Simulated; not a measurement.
# Relaxation around In on the Mg site in MgO

In on the Mg site in MgO, a crystal with space group Fm3̄m: neutral, in a supercell of 64 atoms whose total spin moment was set to 1 μB. The atoms were relaxed with PBEsol.

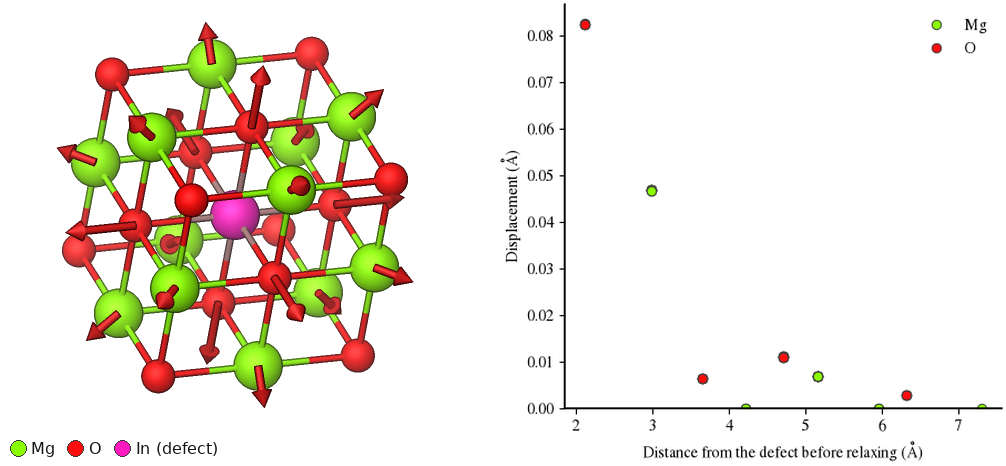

Left: the surroundings of the defect before relaxing, with arrows 18 times as long as the displacements. Right: how far each other atom moves.

The nearest neighbours of the In atom are six O. Their distance from it grows from 2.11 to 2.19 Å on average. The largest displacement of another atom is 0.08 Å; beyond 4.2 Å, half the shortest distance between a defect and its periodic image, no atom moves by more than 0.02 Å.

Measured cost: 40 s on 4 threads of Arm Neoverse V1, shared host (relaxation of atoms, PBEsol, spin-polarised, Mg31InO32, 64 atoms, k-mesh 1×1×1, cutoff 420 eV).
